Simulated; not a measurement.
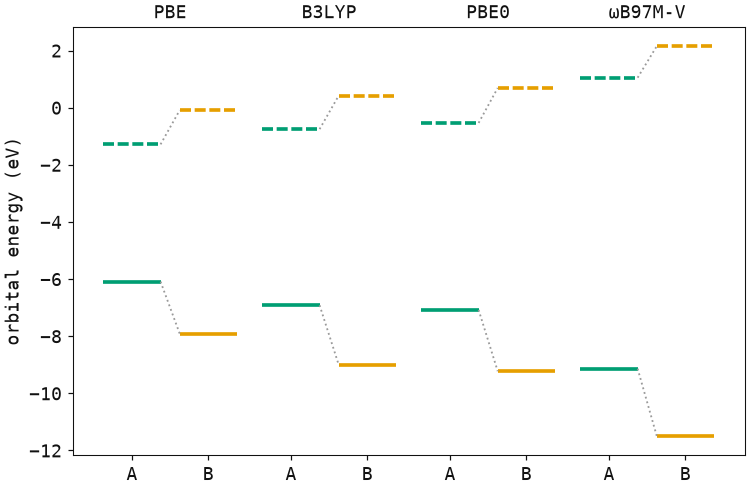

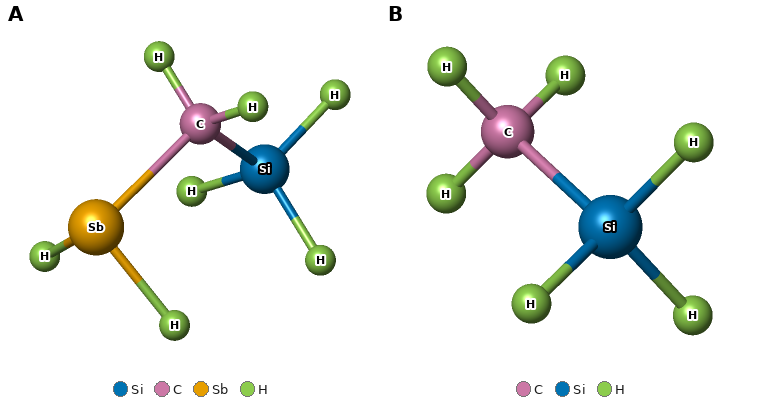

One change: A, CH₇SbSi (SMILES [SiH3][CH2][SbH2]), becomes B, CH₆Si (SMILES C[SiH3]). SbH₂ on C is replaced by H. HOMO (solid) and LUMO (dashed) computed in def2-TZVPP at PBE0-D4/def2-TZVP geometries, both minima by their frequencies, gas phase. Empty levels above zero depend strongly on the basis.

What does the change do to HOMO and LUMO?

Answer. PBE: the HOMO falls by 1.82 eV, the LUMO rises by 1.19 eV, and the separation goes from 4.81 to 7.82 eV. B3LYP: the HOMO falls by 2.08 eV, the LUMO rises by 1.17 eV, and the separation goes from 6.16 to 9.42 eV. PBE0: the HOMO falls by 2.15 eV, the LUMO rises by 1.22 eV, and the separation goes from 6.55 to 9.92 eV. ωB97M-V: the HOMO falls by 2.35 eV, the LUMO rises by 1.10 eV, and the separation goes from 10.19 to 13.64 eV.

Do the functionals agree on the effect?

Answer. They agree on the direction for both levels; the HOMO shift lies between −2.35 and −1.82 eV and the LUMO shift between 1.10 and 1.22 eV, while the separations themselves differ by up to 5.8 eV between functionals.

Caveats: core potentials past krypton; spin-orbit coupling is left out, and with Sb it can shift these values.
